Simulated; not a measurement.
# Where La sits on Pt(100)

La atoms on one face of a Pt(100) slab of four planes, one for every four atoms of the outermost plane. The atoms were relaxed with PBE. Deeper planes are drawn paler.

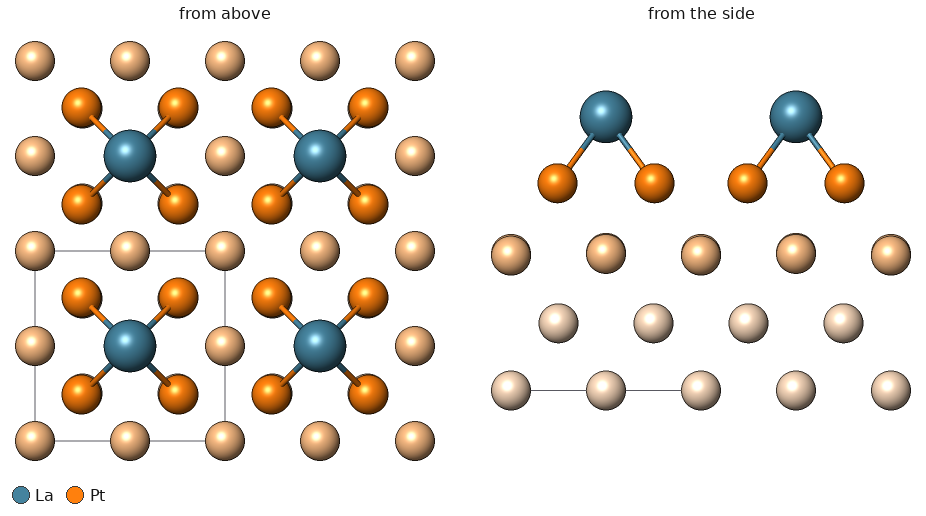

Each La sits in a hollow between four atoms, 1.94 Å above the outermost plane of Pt, with La–Pt distances of 2.79 Å. Whether another site would be lower in energy isn't told by this run.

Cost of the run (relaxation of atoms and DOS, PBE, LaPt16, 17 atoms, k-mesh 6×6×1, cutoff 420 eV): 7.7 min of wall time on 4 threads of Arm Neoverse V1, shared host.
